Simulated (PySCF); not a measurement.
**C6H9N3: NMR shielding calculation**

- system: C6H9N3, SMILES CCc1cc(C)nnn1
- method: GIAO PBE0/MINI NMR shielding, non-relativistic, gas phase (PySCF 2.14.0)

Some settings of this run were made unusual or wrong on purpose. The geometry comes from this level: GFN2-xTB. Figures and captions count atoms from 1; the log counts them from 0 in places.

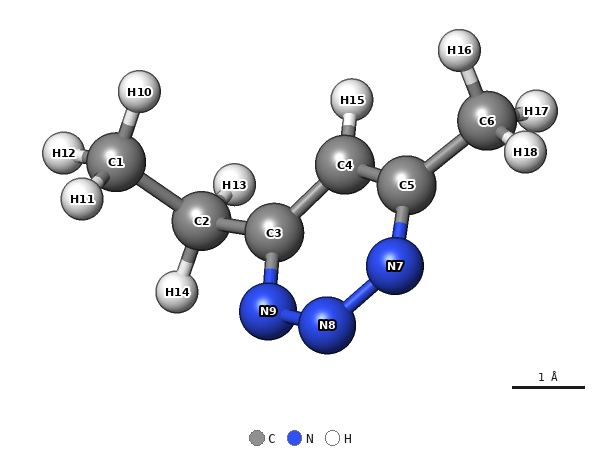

Figure 1. The structure as given in the input (ball-and-stick view, seen at a tilt; atoms are numbered from 1 in the order of the input).

The input
```
{"job": {"kind": "nmr", "xc": "PBE0", "basis": "MINI", "pop": false, "scf": {"guess": "random", "max_cycle": 66}}, "charge": 0, "multiplicity": 1}
C      2.668423     0.391580    -0.385467
C      1.907193    -0.115975     0.841238
C      0.528909    -0.540489     0.449245
C     -0.538309     0.346939     0.366274
C     -1.757753    -0.197352    -0.028123
C     -3.003900     0.611217    -0.145944
N     -1.840789    -1.496498    -0.316358
N     -0.804759    -2.257158    -0.231766
N      0.349213    -1.825916     0.139199
H      2.151868     1.235928    -0.837916
H      2.752628    -0.399928    -1.125891
H      3.667256     0.710021    -0.098689
H      1.846980     0.674994     1.591492
H      2.429985    -0.974906     1.262135
H     -0.430277     1.395327     0.602668
H     -2.866089     1.410257    -0.872755
H     -3.246044     1.066302     0.813132
H     -3.823295    -0.028027    -0.460789
```

The first line tells a small driver script what to run in PySCF; the rest is the geometry in Å.

Machine: 1 CPU thread, shared host.

Run as:
```bash
OMP_NUM_THREADS=1 python <driver script> task.json out
```

Log
```
start from random orthonormal orbitals
final grid: 148576 points
cycle   1  E = -372.2262627836  dE = -7.923e+01  |g| = 5.099e+00  |ddm| = 2.613e+01
cycle   2  E = -321.6078753987  dE =  5.062e+01  |g| = 5.332e+00  |ddm| = 2.922e+01
cycle   3  E = -351.3270691845  dE = -2.972e+01  |g| = 4.849e+00  |ddm| = 3.023e+01
cycle   4  E = -388.3735628457  dE = -3.705e+01  |g| = 4.003e+00  |ddm| = 1.418e+01
cycle   5  E = -389.2467751644  dE = -8.732e-01  |g| = 3.067e+00  |ddm| = 4.893e+00
cycle   6  E = -390.9555349474  dE = -1.709e+00  |g| = 2.528e+00  |ddm| = 2.980e+00
cycle   7  E = -391.1578512448  dE = -2.023e-01  |g| = 2.387e+00  |ddm| = 2.342e+00
cycle   8  E = -392.8043047409  dE = -1.646e+00  |g| = 1.974e+00  |ddm| = 2.434e+00
cycle   9  E = -392.3433340399  dE =  4.610e-01  |g| = 1.997e+00  |ddm| = 1.583e+00
cycle  10  E = -392.4186106591  dE = -7.528e-02  |g| = 2.024e+00  |ddm| = 4.319e-01
cycle  11  E = -370.6441542323  dE =  2.177e+01  |g| = 5.922e+00  |ddm| = 1.698e+01
cycle  12  E = -394.4835630524  dE = -2.384e+01  |g| = 6.180e-01  |ddm| = 1.636e+01
cycle  13  E = -394.5896596970  dE = -1.061e-01  |g| = 3.383e-01  |ddm| = 1.519e+00
cycle  14  E = -394.6220847752  dE = -3.243e-02  |g| = 1.414e-01  |ddm| = 7.010e-01
cycle  15  E = -394.6282768610  dE = -6.192e-03  |g| = 2.948e-02  |ddm| = 2.440e-01
cycle  16  E = -394.6285430001  dE = -2.661e-04  |g| = 1.266e-02  |ddm| = 5.900e-02
cycle  17  E = -394.6285890528  dE = -4.605e-05  |g| = 3.718e-03  |ddm| = 2.291e-02
cycle  18  E = -394.6285931901  dE = -4.137e-06  |g| = 1.582e-03  |ddm| = 6.403e-03
cycle  19  E = -394.6285940007  dE = -8.106e-07  |g| = 1.782e-04  |ddm| = 2.637e-03
cycle  20  E = -394.6285940104  dE = -9.649e-09  |g| = 4.747e-05  |ddm| = 3.402e-04
cycle  21  E = -394.6285940111  dE = -7.061e-10  |g| = 1.644e-05  |ddm| = 1.038e-04
converged SCF energy = -394.6285940111

GIAO shielding tensors (ppm)
atom      isotropic    diamagn.    paramagn.     s11        s22        s33       span
  0 C      200.863     237.153     -36.290    192.628    197.397    212.565     19.937
  1 C      191.343     233.619     -42.276    183.325    186.250    204.453     21.128
  2 C      107.573     237.429    -129.856     11.675     95.917    215.126    203.450
  3 C      129.799     240.650    -110.851     47.329    120.012    222.056    174.726
  4 C      112.037     239.532    -127.496     13.374    107.904    214.832    201.458
  5 C      193.492     239.498     -46.007    183.443    185.623    211.409     27.966
  6 N     -127.938     304.976    -432.914   -616.679    -97.386    330.251    946.930
  7 N     -226.228     300.549    -526.776   -845.919    -88.986    256.223   1102.142
  8 N     -130.158     305.147    -435.305   -625.144    -98.744    333.413    958.557
  9 H       29.341      22.390       6.951     23.327     28.436     36.260     12.933
 10 H       29.079      24.553       4.526     22.509     27.848     36.880     14.371
 11 H       28.703      29.348      -0.645     23.107     24.856     38.145     15.038
 12 H       27.257      25.931       1.326     22.103     25.422     34.246     12.144
 13 H       26.571      28.647      -2.076     21.296     24.090     34.327     13.031
 14 H       22.908      25.302      -2.394     17.966     22.469     28.290     10.324
 15 H       27.290      24.090       3.199     22.291     25.279     34.299     12.008
 16 H       27.287      25.864       1.423     22.248     25.149     34.463     12.215
 17 H       26.776      28.744      -1.968     20.806     25.366     34.156     13.350
```

Outcome

- outcome: converged
- total energy: −394.628594 hartree
- HOMO: −8.00 eV
- LUMO: −3.41 eV
- dipole moment: 4.78 D
- isotropic shielding, C: 107.6 to 200.9 ppm
- isotropic shielding, N: −226.2 to −127.9 ppm
- isotropic shielding, H: 22.9 to 29.3 ppm
- wall time: 14 s
- peak memory: 0.45 GiB

What went wrong

Some settings of this run were drawn to be unusual or wrong. It converged; results that depend on the unusual settings are not reference values.

Hardware: one thread of Intel Xeon Platinum 8488C. The machine was shared with other jobs.
